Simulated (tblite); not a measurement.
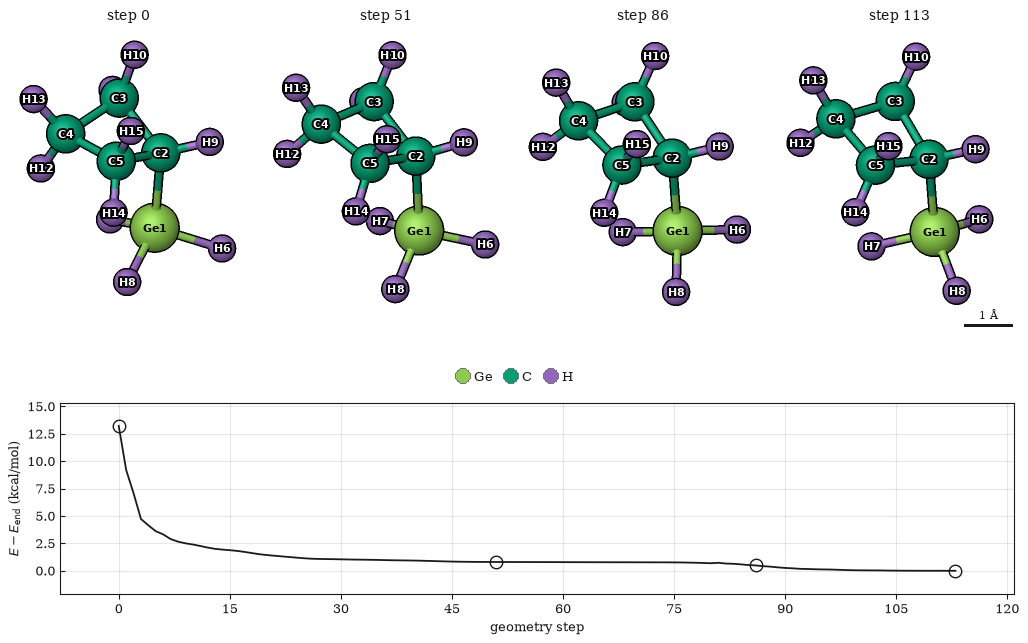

Frames of a relaxation of C$_{4}$H$_{10}$Ge, marked on the history of the run. A ball-and-stick model, seen from a free direction.

Computed with GFN2-xTB geometry optimisation, gas phase in tblite 0.8.0. 

Question: Describe the path.

Answer: Over 113 geometry steps the energy falls by 13.2 kcal/mol. An H atom moves most after the best rigid fit: 1.26 Å. By element the largest moves are H 1.26 Å, C 0.32 Å, Ge 0.21 Å. Among the contacts that change: Ge–H 1.566 → 1.497 Å, C–C 1.492 → 1.533 Å, Ge–H 1.537 → 1.497 Å, C–H 1.127 → 1.089 Å. Bond angles that change, for instance: C–C–H 106.7° → 116.5°, H–C–H 116.2° → 108.7°, H–Ge–H 114.2° → 107.1°. Among other motions, torsion angles change about C–Ge by about 50°. The run took 1.9 s on 1 thread of Intel(R) Xeon(R) Processor @ 2.50GHz, on a shared host. From step 0 to 51: an H atom moves most (0.46 Å), energy −12.4 kcal/mol. From step 51 to 86: an H atom moves most (0.52 Å), energy −0.31 kcal/mol. From step 86 to 113: an H atom moves most (0.52 Å), energy −0.49 kcal/mol.

```json
{"step": "0", "E − E(0), kcal/mol": "0.00"}
{"step": "1", "E − E(0), kcal/mol": "-4.02"}
{"step": "2", "E − E(0), kcal/mol": "-6.14"}
{"step": "3", "E − E(0), kcal/mol": "-8.50"}
{"step": "4", "E − E(0), kcal/mol": "-9.08"}
{"step": "5", "E − E(0), kcal/mol": "-9.61"}
{"step": "6", "E − E(0), kcal/mol": "-9.90"}
{"step": "7", "E − E(0), kcal/mol": "-10.33"}
{"step": "8", "E − E(0), kcal/mol": "-10.57"}
{"step": "9", "E − E(0), kcal/mol": "-10.72"}
{"step": "10", "E − E(0), kcal/mol": "-10.83"}
{"step": "15", "E − E(0), kcal/mol": "-11.35"}
{"step": "21", "E − E(0), kcal/mol": "-11.85"}
{"step": "26", "E − E(0), kcal/mol": "-12.13"}
{"step": "32", "E − E(0), kcal/mol": "-12.21"}
{"step": "37", "E − E(0), kcal/mol": "-12.27"}
{"step": "43", "E − E(0), kcal/mol": "-12.35"}
{"step": "48", "E − E(0), kcal/mol": "-12.42"}
{"step": "53", "E − E(0), kcal/mol": "-12.43"}
{"step": "59", "E − E(0), kcal/mol": "-12.44"}
{"step": "64", "E − E(0), kcal/mol": "-12.45"}
{"step": "70", "E − E(0), kcal/mol": "-12.45"}
{"step": "75", "E − E(0), kcal/mol": "-12.46"}
{"step": "80", "E − E(0), kcal/mol": "-12.54"}
{"step": "86", "E − E(0), kcal/mol": "-12.74"}
{"step": "91", "E − E(0), kcal/mol": "-13.00"}
{"step": "97", "E − E(0), kcal/mol": "-13.13"}
{"step": "102", "E − E(0), kcal/mol": "-13.19"}
{"step": "108", "E − E(0), kcal/mol": "-13.22"}
{"step": "113", "E − E(0), kcal/mol": "-13.23"}
```
